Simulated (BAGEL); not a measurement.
# HF/def2-SVP (density fitting with qzvpp-jkfit) run of TiH4O4 (SMILES O[Ti](O)(O)O)

What is the energy change on altering one bond length of TiH4O4 at HF/def2-SVP (density fitting with qzvpp-jkfit)? 

The calculation is run with BAGEL 1.2.2.

## (1) The structure to begin with

The species is TiH4O4 (9 atoms), meant as a singlet with charge 0. SMILES: `O[Ti](O)(O)O`. Geometry: relaxed at PBE0-D4/def2-TZVP. This is one conformer, not always the lowest.

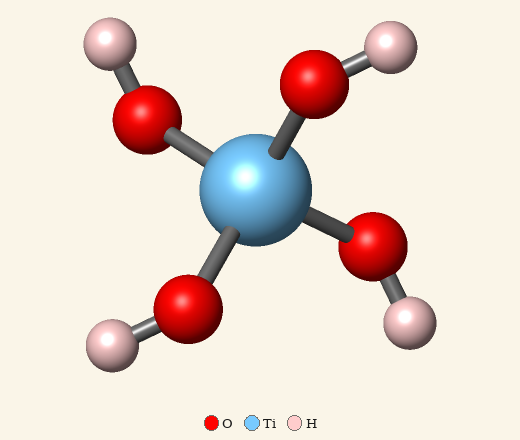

The structure, seen from a chosen angle (oxygen red, titanium blue, hydrogen pink).

## (2) A single-point energy at HF/def2-SVP (density fitting with qzvpp-jkfit)

Contents of input.json:

```json
{ "bagel": [

{
  "title": "molecule",
  "basis": "svp",
  "df_basis": "qzvpp-jkfit",
  "angstrom": true,
  "geometry": [
    { "atom": "O", "xyz": [      -0.125250,       1.268390,      -1.272730 ] },
    { "atom": "Ti", "xyz": [       0.000070,       0.000090,      -0.000050 ] },
    { "atom": "O", "xyz": [       1.651710,      -0.715310,      -0.066120 ] },
    { "atom": "O", "xyz": [      -1.235630,      -1.279200,      -0.283830 ] },
    { "atom": "O", "xyz": [      -0.290490,       0.726280,       1.622320 ] },
    { "atom": "H", "xyz": [      -0.813470,       1.413950,      -1.922910 ] },
    { "atom": "H", "xyz": [       2.270980,      -0.885970,       0.644480 ] },
    { "atom": "H", "xyz": [      -1.123140,      -2.176250,      -0.600550 ] },
    { "atom": "H", "xyz": [      -0.334770,       1.648010,       1.879390 ] }
  ]
},

{ "title": "hf" },

{ "title": "print", "file": "orbitals.molden", "orbitals": true }

]}
```

Run with:

```bash
$ BAGEL_NUM_THREADS=1 BAGEL input.json > input.out
```

Log:

```text
* using 1 threads per process

  ===============================================================
  ===============================================================

  *** Geometry ***

  { "atom" : "O", "xyz" : [     -0.236688,      2.396910,     -2.405111 ] },
  { "atom" : "Ti", "xyz" : [      0.000132,      0.000170,     -0.000094 ] },
  { "atom" : "O", "xyz" : [      3.121280,     -1.351740,     -0.124949 ] },
  { "atom" : "O", "xyz" : [     -2.335002,     -2.417338,     -0.536361 ] },
  { "atom" : "O", "xyz" : [     -0.548947,      1.372470,      3.065740 ] },
  { "atom" : "H", "xyz" : [     -1.537236,      2.671978,     -3.633773 ] },
  { "atom" : "H", "xyz" : [      4.291530,     -1.674241,      1.217891 ] },
  { "atom" : "H", "xyz" : [     -2.122427,     -4.112516,     -1.134875 ] },
  { "atom" : "H", "xyz" : [     -0.632624,      3.114288,      3.551532 ] },

  Number of auxiliary basis functions:      644

  Since a DF basis is specified, we compute 2- and 3-index integrals:
    o Being stored without compression. Storage requirement is 0.059 GB

  Number of basis functions:      107
  Number of electrons      :       58

    * METHOD: MOLECULE                             0.70

  *** RHF ***

  === Nuclear Repulsion ===
   327.3350931368

      * DIIS with orbital gradients will be used.

  === RHF iteration (svp) ===
      0      -1149.29181767          0.02857093           0.22
      1      -1149.14794989          0.03670946           0.20
      2      -1150.01293824          0.00334452           0.20
      3      -1150.02237584          0.00064093           0.19
      4      -1150.02293862          0.00016514           0.22
      5      -1150.02300483          0.00005420           0.20
      6      -1150.02301519          0.00001745           0.19
      7      -1150.02301629          0.00000677           0.21
      8      -1150.02301636          0.00000273           0.20
      9      -1150.02301637          0.00000100           0.21
     10      -1150.02301638          0.00000032           0.20
     11      -1150.02301638          0.00000011           0.23
     12      -1150.02301638          0.00000004           0.21
     13      -1150.02301638          0.00000002           0.21
     14      -1150.02301638          0.00000001           0.22
    * SCF iteration converged.

    * Permanent dipole moment:
           (    0.000604,    -0.000004,    -0.000700) a.u.

    * METHOD: HF                                   3.62

    * METHOD: PRINT                                0.09

  ===============================================================
```

Run time: 5.1 s. Hardware: 1 thread of AMD EPYC 7R43 (Zen 3), shared host; peak memory 0.2 GiB.

## (3) The distorted shape, same level

Contents of calc.json:

```json
{ "bagel": [

{
  "title": "molecule",
  "basis": "svp",
  "df_basis": "qzvpp-jkfit",
  "angstrom": "true",
  "geometry": [
    { "atom": "O", "xyz": [   -0.187912,    1.902563,   -1.909093 ] },
    { "atom": "Ti", "xyz": [    0.000070,    0.000090,   -0.000050 ] },
    { "atom": "O", "xyz": [    1.651710,   -0.715310,   -0.066120 ] },
    { "atom": "O", "xyz": [   -1.235630,   -1.279200,   -0.283830 ] },
    { "atom": "O", "xyz": [   -0.290490,    0.726280,    1.622320 ] },
    { "atom": "H", "xyz": [   -0.876132,    2.048123,   -2.559273 ] },
    { "atom": "H", "xyz": [    2.270980,   -0.885970,    0.644480 ] },
    { "atom": "H", "xyz": [   -1.123140,   -2.176250,   -0.600550 ] },
    { "atom": "H", "xyz": [   -0.334770,    1.648010,    1.879390 ] }
  ]
},
{ "title": "hf" },
{ "title": "print", "file": "orbitals.molden", "orbitals": "true" }

]}
```

Run with:

```bash
$ BAGEL_NUM_THREADS=1 BAGEL calc.json > calc.out
```

Log:

```text
* using 1 threads per process

  ===============================================================
  ===============================================================

  *** Geometry ***

  { "atom" : "O", "xyz" : [     -0.355102,      3.595323,     -3.607663 ] },
  { "atom" : "Ti", "xyz" : [      0.000132,      0.000170,     -0.000094 ] },
  { "atom" : "O", "xyz" : [      3.121280,     -1.351740,     -0.124949 ] },
  { "atom" : "O", "xyz" : [     -2.335002,     -2.417338,     -0.536361 ] },
  { "atom" : "O", "xyz" : [     -0.548947,      1.372470,      3.065740 ] },
  { "atom" : "H", "xyz" : [     -1.655650,      3.870392,     -4.836325 ] },
  { "atom" : "H", "xyz" : [      4.291530,     -1.674241,      1.217891 ] },
  { "atom" : "H", "xyz" : [     -2.122427,     -4.112516,     -1.134875 ] },
  { "atom" : "H", "xyz" : [     -0.632624,      3.114288,      3.551532 ] },

  Number of auxiliary basis functions:      644

  Since a DF basis is specified, we compute 2- and 3-index integrals:
    o Being stored without compression. Storage requirement is 0.059 GB

  Number of basis functions:      107
  Number of electrons      :       58

    * METHOD: MOLECULE                             0.48

  *** RHF ***

  === Nuclear Repulsion ===
   300.3927873006

      * DIIS with orbital gradients will be used.

  === RHF iteration (svp) ===
      0      -1149.03077104          0.02955540           0.15
      1      -1141.87294377          0.09233116           0.17
      2      -1149.75434824          0.01200970           0.14
      3      -1149.87688538          0.00198715           0.14
      4      -1149.88241205          0.00114098           0.14
      5      -1149.88415018          0.00034367           0.15
      6      -1149.88452021          0.00015213           0.15
      7      -1149.88463132          0.00004625           0.15
      8      -1149.88464404          0.00002403           0.16
      9      -1149.88464600          0.00001217           0.14
     10      -1149.88464648          0.00000534           0.15
     11      -1149.88464656          0.00000225           0.14
     12      -1149.88464658          0.00000091           0.14
     13      -1149.88464658          0.00000040           0.14
     14      -1149.88464658          0.00000023           0.15
     15      -1149.88464658          0.00000012           0.15
     16      -1149.88464658          0.00000005           0.15
     17      -1149.88464658          0.00000003           0.17
     18      -1149.88464658          0.00000001           0.14
     19      -1149.88464658          0.00000001           0.15
    * SCF iteration converged.

    * Permanent dipole moment:
           (   -0.285721,     1.363666,    -1.463705) a.u.

    * METHOD: HF                                   3.32

    * METHOD: PRINT                                0.05

  ===============================================================
```

It took 4.5 s on 1 thread of AMD EPYC 7R43 (Zen 3), shared host; peak memory 0.2 GiB.

## (4) What came out

At HF/def2-SVP (density fitting with qzvpp-jkfit):

| quantity | value |
| --- | --- |
| first shape: total energy | -1150.02302 Eh |
| first shape: dipole moment | 0.00 D |
| first shape: HOMO energy | -13.20 eV |
| first shape: LUMO energy | 1.65 eV |
| first shape: HOMO–LUMO gap | 14.85 eV |
| distorted shape: total energy | -1149.88465 Eh |
| distorted shape: dipole moment | 5.14 D |
| distorted shape: HOMO energy | -9.54 eV |
| distorted shape: LUMO energy | 0.67 eV |
| distorted shape: HOMO–LUMO gap | 10.21 eV |
| energy change with the O1–Ti2 bond stretched from 1.801 to 2.702 Å | 3.765 eV |

With the O1–Ti2 bond stretched from 1.801 to 2.702 Å the energy rises by 3.77 eV (87 kcal/mol). The first shape isn't relaxed at this level, so the change isn't measured from a minimum. A restricted reference can't describe the breaking bond well at this length.
